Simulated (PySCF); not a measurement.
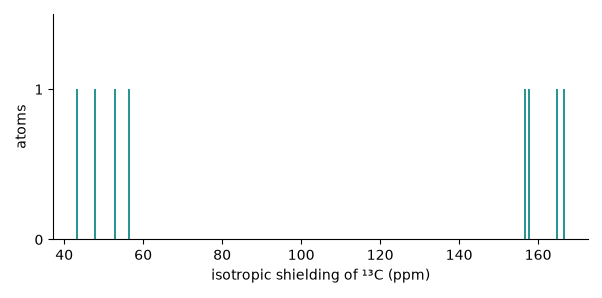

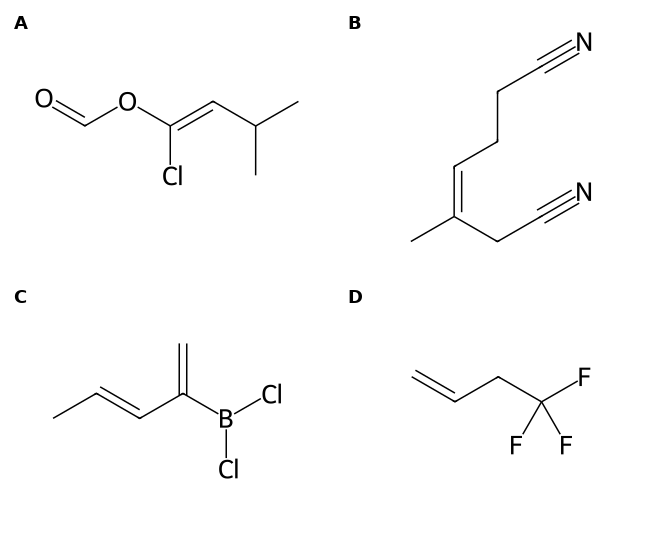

The sticks are computed shieldings of one of the molecules, for one fixed geometry (PBE0-D3(BJ)/def2-SVP) with near-equal lines merged to their mean. Low shielding means a high chemical shift. Method: GIAO PBE0/pcSseg-1 NMR shielding, non-relativistic, IEF-PCM dichloromethane (PySCF 2.14.0).

### Which molecule gives this pattern?

B, `C/C(=C/CCC#N)CC#N`. Its 8 C atoms give lines at 43.4, 47.7, 53.0, 56.3, 156.7, 157.8, 164.7, 166.4 ppm.

Timing: 4 timed runs behind this (PBE0/pcSseg-1 NMR shielding; inputs of 12 to 20 atoms) took 11 to 40 s of wall time each, on one thread of Arm Neoverse V1 or Arm Neoverse V2. The hosts were shared, so the times are rough.
